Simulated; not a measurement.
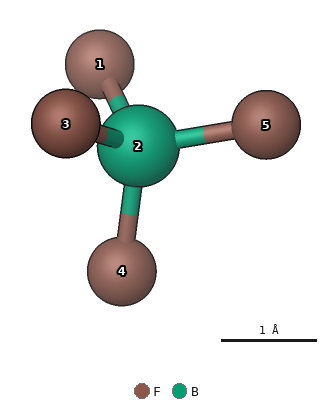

*The starting structure (ball-and-stick view, seen at a tilt; atoms are numbered from 1 in the order of the input).*

Bond lengths as drawn: B–F 1.39 Å.

**Geometry relaxation, with input and output: BF4**

System: BF4, multiplicity 2.
Method: HF/6-31G*, UHF.

The geometry was optimised with HF/6-31G*. Figures and captions count atoms from 1; the log counts them from 0 in places.

**Input**
```yaml
basis:
  gaussian: {orbitals: "6-31G*"}
crystal:
  periodic: [false, false, false]
  atoms:
    - {symbol: F, position_ang: [-0.056621, -0.039827, 1.391748]}
    - {symbol: B, position_ang: [0.000000, -0.000001, 0.000004]}
    - {symbol: F, position_ang: [0.940600, -0.922842, -0.453206]}
    - {symbol: F, position_ang: [-1.251425, -0.316295, -0.525029]}
    - {symbol: F, position_ang: [0.367446, 1.278965, -0.413516]}
relax: {}
magnetization: {spin_polarized: true, initial_magnetization: 1}
hamiltonian: {xc: hf}
```

Command:
```bash
dft run input.yaml --threads 1 --pin off --max-ram 3480MiB --events-out events.jsonl --progress --plain --runs-dir runs
```

**The program's output**
```
The last accepted step is kept in runs//last_step.txt (removed where the run ends without a failure and the disk answers)
Functional definition: HF
  name "HF"
  exchange = exact_x
  correlation = 0
702 factors; integrals over basis functions are off by at most 2.1e-4 eV
mean field evaluation 1: about -11492.4964 eV, gradient 2.4e1 eV
mean field evaluation 2: about -11492.5417 eV, gradient 2.4e1 eV
mean field evaluation 4: about -11494.7766 eV, gradient 2.3e0 eV
mean field evaluation 8: about -11494.8196 eV, gradient 1.1e-1 eV
mean field evaluation 16: about -11495.2915 eV, gradient 9.9e-1 eV
mean field evaluation 32: about -11495.9161 eV, gradient 2.3e-5 eV
mean field evaluation 64: about -11489.5736 eV, gradient 3.1e1 eV
mean field evaluation 96: about -11495.9158 eV, gradient 1.8e-2 eV
mean field evaluation 128: about -11495.9159 eV, gradient 5.2e-3 eV
mean field evaluation 160: about -11495.9158 eV, gradient 1.7e-4 eV
mean field evaluation 192: about -11491.8440 eV, gradient 2.5e1 eV
mean field evaluation 224: about -11492.5403 eV, gradient 2.3e1 eV
mean field evaluation 256: about -11494.8157 eV, gradient 1.5e-1 eV
mean field evaluation 288: about -11492.4959 eV, gradient 2.4e1 eV
mean field evaluation 320: about -11494.8197 eV, gradient 8.0e-6 eV
mean field evaluation 352: about -11495.8990 eV, gradient 2.1e0 eV
mean field -11495.91606468 eV, -422.4671231651 hartree, gradient 1.2e-9 eV, S^2 0.755053; 7 other end points of the search recorded, 0 dependent functions left out
the calculation of the forces begins
reference -11495.91606468 eV, -422.4671231651 hartree; 21, 20 occupied and 54, 55 virtual orbitals, 702 factors
WARN: the results are in doubt because the forces break the atoms' symmetry
relax step   1: F+E_penalty+E_count = -11495.91606468 eV  Δ(F+E_penalty+E_count) = +0.000e0 eV  max|allowed force component| = 1.045e1 eV/Å  Δτ_max = 0.0000 Å  (886 SCF iters, accepted)
these checks for a lower state are left out or cut short: starts, cluster_reference, orbital_swaps, neighbouring_geometries, increment
702 factors; integrals over basis functions are off by at most 1.8e-4 eV
mean field evaluation 384: about -11496.8252 eV, gradient 3.2e-1 eV
mean field -11496.89985782 eV, -422.5032768964 hartree, gradient 8.8e-8 eV, S^2 0.754167; 1 other end points of the search recorded, 0 dependent functions left out
the calculation of the forces begins
reference -11496.89985782 eV, -422.5032768964 hartree; 21, 20 occupied and 54, 55 virtual orbitals, 702 factors
relax step   2: F+E_penalty+E_count = -11496.89985782 eV  Δ(F+E_penalty+E_count) = -9.838e-1 eV  max|allowed force component| = 5.929e0 eV/Å  Δτ_max = 0.1093 Å  (157 SCF iters, accepted)
these checks for a lower state are left out or cut short: starts, cluster_reference, orbital_swaps, neighbouring_geometries, increment
702 factors; integrals over basis functions are off by at most 1.8e-4 eV
mean field evaluation 416: about -11497.0219 eV, gradient 1.1e1 eV
mean field -11497.78852395 eV, -422.5359347742 hartree, gradient 6.2e-6 eV, S^2 0.753528; 0 other end points of the search recorded, 0 dependent functions left out
the calculation of the forces begins
reference -11497.78852395 eV, -422.5359347742 hartree; 21, 20 occupied and 54, 55 virtual orbitals, 702 factors
relax step   3: F+E_penalty+E_count = -11497.78852395 eV  Δ(F+E_penalty+E_count) = -8.887e-1 eV  max|allowed force component| = 2.040e0 eV/Å  Δτ_max = 0.1283 Å  (63 SCF iters, accepted)
these checks for a lower state are left out or cut short: starts, cluster_reference, orbital_swaps, neighbouring_geometries, increment
702 factors; integrals over basis functions are off by at most 2.4e-4 eV
mean field -11498.28952988 eV, -422.5543464025 hartree, gradient 3.9e-7 eV, S^2 0.753146; 0 other end points of the search recorded, 0 dependent functions left out
the calculation of the forces begins
reference -11498.28952988 eV, -422.5543464025 hartree; 21, 20 occupied and 54, 55 virtual orbitals, 702 factors
relax step   4: F+E_penalty+E_count = -11498.28952988 eV  Δ(F+E_penalty+E_count) = -5.010e-1 eV  max|allowed force component| = 9.096e-1 eV/Å  Δτ_max = 0.1949 Å  (89 SCF iters, accepted)
these checks for a lower state are left out or cut short: starts, cluster_reference, orbital_swaps, neighbouring_geometries, increment
702 factors; integrals over basis functions are off by at most 1.5e-4 eV
mean field evaluation 448: about -11498.4738 eV, gradient 6.5e-4 eV
mean field -11498.47375100 eV, -422.5611164038 hartree, gradient 1.6e-8 eV, S^2 0.753016; 0 other end points of the search recorded, 0 dependent functions left out
the calculation of the forces begins
reference -11498.47375100 eV, -422.5611164038 hartree; 21, 20 occupied and 54, 55 virtual orbitals, 702 factors
relax step   5: F+E_penalty+E_count = -11498.47375100 eV  Δ(F+E_penalty+E_count) = -1.842e-1 eV  max|allowed force component| = 4.789e-1 eV/Å  Δτ_max = 0.1947 Å  (98 SCF iters, accepted)
these checks for a lower state are left out or cut short: starts, cluster_reference, orbital_swaps, neighbouring_geometries, increment
702 factors; integrals over basis functions are off by at most 1.5e-4 eV
mean field -11498.52639354 eV, -422.5630509814 hartree, gradient 4.6e-9 eV, S^2 0.752948; 0 other end points of the search recorded, 0 dependent functions left out
the calculation of the forces begins
reference -11498.52639354 eV, -422.5630509814 hartree; 21, 20 occupied and 54, 55 virtual orbitals, 702 factors
relax step   6: F+E_penalty+E_count = -11498.52639354 eV  Δ(F+E_penalty+E_count) = -5.264e-2 eV  max|allowed force component| = 1.238e-1 eV/Å  Δτ_max = 0.1707 Å  (106 SCF iters, accepted)
these checks for a lower state are left out or cut short: starts, cluster_reference, orbital_swaps, neighbouring_geometries, increment
702 factors; integrals over basis functions are off by at most 1.5e-4 eV
mean field evaluation 480: about -11498.5331 eV, gradient 1.5e-9 eV
mean field -11498.53307074 eV, -422.5632963642 hartree, gradient 1.5e-9 eV, S^2 0.752934; 0 other end points of the search recorded, 0 dependent functions left out
the calculation of the forces begins
reference -11498.53307074 eV, -422.5632963642 hartree; 21, 20 occupied and 54, 55 virtual orbitals, 702 factors
relax step   7: F+E_penalty+E_count = -11498.53307074 eV  Δ(F+E_penalty+E_count) = -6.677e-3 eV  max|allowed force component| = 3.816e-2 eV/Å  Δτ_max = 0.0716 Å  (108 SCF iters, accepted)
these checks for a lower state are left out or cut short: starts, cluster_reference, orbital_swaps, neighbouring_geometries, increment
702 factors; integrals over basis functions are off by at most 1.6e-4 eV
mean field -11498.53458237 eV, -422.5633519156 hartree, gradient 2.1e-9 eV, S^2 0.752924; 0 other end points of the search recorded, 0 dependent functions left out
the calculation of the forces begins
reference -11498.53458237 eV, -422.5633519156 hartree; 21, 20 occupied and 54, 55 virtual orbitals, 702 factors
relax step   8: F+E_penalty+E_count = -11498.53458237 eV  Δ(F+E_penalty+E_count) = -1.512e-3 eV  max|allowed force component| = 5.989e-2 eV/Å  Δτ_max = 0.0451 Å  (102 SCF iters, accepted)
these checks for a lower state are left out or cut short: starts, cluster_reference, orbital_swaps, neighbouring_geometries, increment
702 factors; integrals over basis functions are off by at most 1.5e-4 eV
mean field evaluation 512: about -11498.5349 eV, gradient 2.3e-8 eV
mean field -11498.53485162 eV, -422.5633618100 hartree, gradient 2.6e-9 eV, S^2 0.752919; 0 other end points of the search recorded, 0 dependent functions left out
the calculation of the forces begins
reference -11498.53485162 eV, -422.5633618100 hartree; 21, 20 occupied and 54, 55 virtual orbitals, 702 factors
relax step   9: F+E_penalty+E_count = -11498.53485162 eV  Δ(F+E_penalty+E_count) = -2.692e-4 eV  max|allowed force component| = 3.492e-2 eV/Å  Δτ_max = 0.0306 Å  (105 SCF iters, accepted)
these checks for a lower state are left out or cut short: starts, cluster_reference, orbital_swaps, neighbouring_geometries, increment
702 factors; integrals over basis functions are off by at most 1.5e-4 eV
mean field -11498.53511279 eV, -422.5633714080 hartree, gradient 9.2e-10 eV, S^2 0.752915; 0 other end points of the search recorded, 0 dependent functions left out
the calculation of the forces begins
reference -11498.53511279 eV, -422.5633714080 hartree; 21, 20 occupied and 54, 55 virtual orbitals, 702 factors
relax step  10: F+E_penalty+E_count = -11498.53511279 eV  Δ(F+E_penalty+E_count) = -2.612e-4 eV  max|allowed force component| = 3.850e-3 eV/Å  Δτ_max = 0.0267 Å  (109 SCF iters, accepted)
702 factors; integrals over basis functions are off by at most 1.5e-4 eV
mean field evaluation 544: about -11498.5339 eV, gradient 5.3e-1 eV
mean field evaluation 576: about -11498.5316 eV, gradient 2.4e-2 eV
mean field evaluation 608: about -11498.4680 eV, gradient 1.5e-1 eV
mean field evaluation 640: about -11498.5325 eV, gradient 5.2e-3 eV
mean field evaluation 672: about -11498.5318 eV, gradient 1.8e-1 eV
```

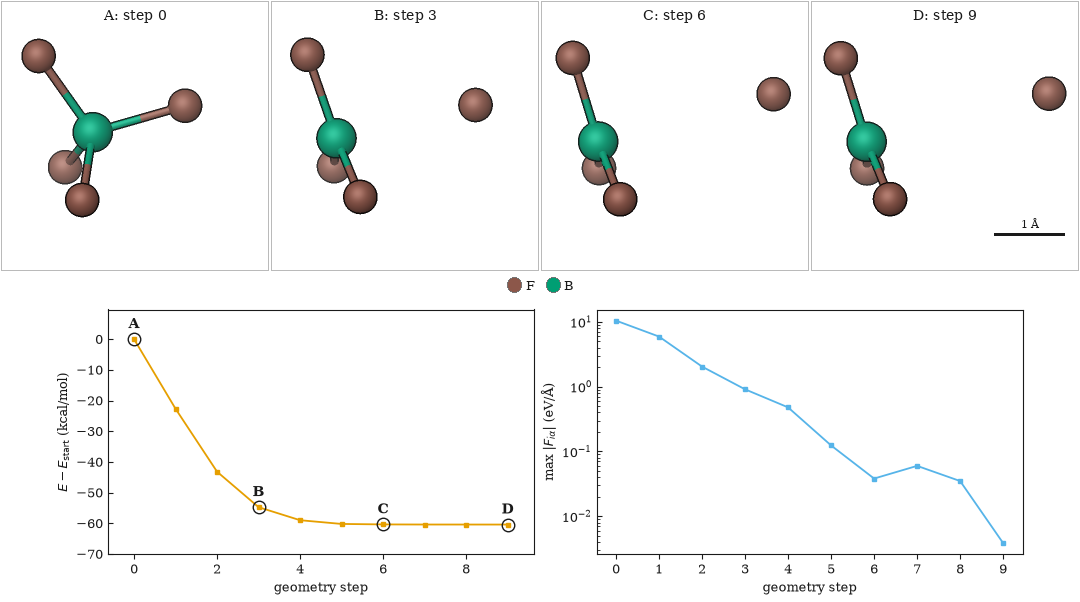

*Frames of the relaxation (ball-and-stick view, seen at a tilt) above the curves, on which the letters mark them (the first geometry is step 0 here and step 1 in the log).*

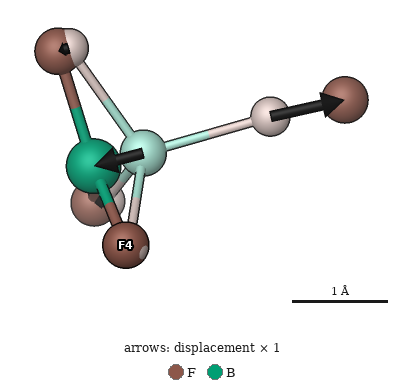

*Start (faint) and end (solid) with the displacements as black arrows, at true length (ball-and-stick view, seen at a tilt). The two geometries are laid on each other by the best rigid fit.*

F5 moves most after the best rigid fit: 0.80 Å. Largest moves by element: F 0.80 Å, B 0.54 Å. Distances before and after: B2–F5 1.393 → 2.736 Å, B2–F3 1.393 → 1.301 Å. Bonds break: B2–F5 (1.39 → 2.74 Å). Among the angles that change: F1–B2–F3 109.5° → 120.0°. After 9 geometry steps the energy has fallen by 60.4 kcal/mol. The largest force component goes from 10 to 0.0039 eV/Å. (Atoms are counted from 1 in the order of the input.)

```
mean field -11498.53511279 eV, -422.5633714080 hartree, gradient 9.2e-10 eV, S^2 0.752915; 4 other end points of the search recorded, 0 dependent functions left out
the calculation of the forces begins
reference -11498.53511279 eV, -422.5633714080 hartree; 21, 20 occupied and 54, 55 virtual orbitals, 702 factors
Total energy: -11498.53511279 eV, -422.5633714080 hartree
Atom 0 at    -0.055873    -0.136969     1.425396 Å, force     0.001335    -0.002617     0.000004 eV/Å
Atom 1 at    -0.114812    -0.498471     0.176523 Å, force     0.000553     0.003850    -0.001565 eV/Å
Atom 2 at     0.931924    -1.011657    -0.402120 Å, force    -0.000077    -0.001371     0.002603 eV/Å
Atom 3 at    -1.229249    -0.374927    -0.484976 Å, force    -0.001829    -0.001092    -0.000464 eV/Å
Atom 4 at     0.468010     2.022025    -0.714821 Å, force     0.000019     0.001230    -0.000578 eV/Å
Dipole moment:     0.012939     0.049729    -0.016807 e Å
```

**Trajectory as extended XYZ (Å, eV, eV/Å), 10 frames, from step=1 to step=10**
```
5
Properties=species:S:1:pos:R:3:forces:R:3 step=1 energy=-11495.91606
F    -0.0566   -0.0398    1.3917    0.4976   1.3343  -1.9965
B     0.0000    0.0000    0.0000   -2.6636 -10.4502   3.5619
F     0.9406   -0.9228   -0.4532   -0.6584   2.3584   0.1424
F    -1.2514   -0.3163   -0.5250    1.8334   2.0695   0.0006
F     0.3674    1.2790   -0.4135    0.9911   4.6879  -1.7083
5
Properties=species:S:1:pos:R:3:forces:R:3 step=2 energy=-11496.89986
F    -0.0404   -0.0034    1.4000    0.1751   0.2428  -1.5522
B    -0.0217   -0.1007    0.0365   -1.4968  -5.9289   2.0285
F     0.9688   -0.8971   -0.4672   -0.9126   1.2060   0.4603
F    -1.2495   -0.2575   -0.5521    1.4871   0.8143   0.4141
F     0.3428    1.2587   -0.4172    0.7472   3.6658  -1.3507
5
Properties=species:S:1:pos:R:3:forces:R:3 step=3 energy=-11497.78852
F    -0.0353   -0.0318    1.3652    0.0590   0.3915   1.2061
B    -0.0430   -0.2189    0.0815   -0.7408  -2.0397   0.5758
F     0.9376   -0.8932   -0.4347    1.0266  -0.4654  -0.5840
F    -1.1942   -0.2270   -0.5368   -0.8958   0.0937  -0.5291
F     0.3349    1.3710   -0.4752    0.5510   2.0198  -0.6688
5
Properties=species:S:1:pos:R:3:forces:R:3 step=4 energy=-11498.28953
F    -0.0324   -0.0484    1.4122   -0.1010  -0.3431  -0.7474
B    -0.0756   -0.3602    0.1315   -0.3005  -0.2932  -0.0219
F     0.9671   -0.9334   -0.4370   -0.7101   0.1961   0.3792
F    -1.2058   -0.2069   -0.5527    0.7936  -0.4694   0.6535
F     0.3467    1.5489   -0.5540    0.3180   0.9096  -0.2635
5
Properties=species:S:1:pos:R:3:forces:R:3 step=5 energy=-11498.47375
F    -0.0477   -0.0916    1.4093    0.0150   0.0452  -0.0881
B    -0.0922   -0.4028    0.1430    0.1336  -0.4789   0.3017
F     0.9409   -0.9670   -0.4198   -0.0379   0.0920   0.0098
F    -1.2004   -0.2661   -0.5215   -0.2297   0.0106  -0.1293
F     0.3994    1.7275   -0.6109    0.1190   0.3311  -0.0942
5
Properties=species:S:1:pos:R:3:forces:R:3 step=6 energy=-11498.52639
F    -0.0523   -0.1120    1.4173   -0.0210  -0.0763  -0.0974
B    -0.1094   -0.4651    0.1634    0.1238   0.0435   0.0462
F     0.9369   -0.9879   -0.4128   -0.1081   0.0008   0.0636
F    -1.2172   -0.3194   -0.5051   -0.0249  -0.0616   0.0160
F     0.4421    1.8844   -0.6629    0.0302   0.0935  -0.0284
5
Properties=species:S:1:pos:R:3:forces:R:3 step=7 energy=-11498.53307
F    -0.0555   -0.1123    1.4140    0.0072  -0.0040   0.0205
B    -0.1153   -0.4783    0.1666   -0.0034  -0.0202   0.0077
F     0.9324   -0.9871   -0.4137    0.0176  -0.0132   0.0012
F    -1.2340   -0.3700   -0.4899   -0.0290  -0.0007  -0.0153
F     0.4724    1.9477   -0.6769    0.0077   0.0382  -0.0141
5
Properties=species:S:1:pos:R:3:forces:R:3 step=8 energy=-11498.53458
F    -0.0552   -0.1243    1.4204   -0.0092  -0.0186  -0.0599
B    -0.1160   -0.4891    0.1714    0.0018  -0.0117   0.0067
F     0.9331   -0.9994   -0.4081   -0.0545   0.0215   0.0239
F    -1.2344   -0.3756   -0.4875    0.0596  -0.0062   0.0351
F     0.4725    1.9884   -0.6963    0.0024   0.0151  -0.0059
5
Properties=species:S:1:pos:R:3:forces:R:3 step=9 energy=-11498.53485
F    -0.0550   -0.1417    1.4284    0.0006  -0.0066  -0.0145
B    -0.1109   -0.4932    0.1762    0.0349  -0.0051   0.0214
F     0.9330   -1.0166   -0.3994   -0.0121   0.0046   0.0091
F    -1.2191   -0.3509   -0.4910   -0.0285  -0.0040  -0.0135
F     0.4520    2.0024   -0.7141    0.0051   0.0111  -0.0026
5
Properties=species:S:1:pos:R:3:forces:R:3 step=10 energy=-11498.53511
F    -0.0559   -0.1370    1.4254    0.0013  -0.0026   0.0000
B    -0.1148   -0.4985    0.1765    0.0006   0.0039  -0.0016
F     0.9319   -1.0117   -0.4021   -0.0001  -0.0014   0.0026
F    -1.2292   -0.3749   -0.4850   -0.0018  -0.0011  -0.0005
F     0.4680    2.0220   -0.7148    0.0000   0.0012  -0.0006
```

**Key numbers**

```tsv
quantity	value
outcome	converged
total energy	−422.563371 hartree
basis functions	75
largest force	0.004 eV/Å
⟨S²⟩	0.753
SCF solution under orbital rotations	stable
dipole moment	0.26 D
hardware	1 thread of Arm Neoverse V2, 24 GiB of memory available, shared host
wall time	29 s
peak memory	0.17 GiB
```
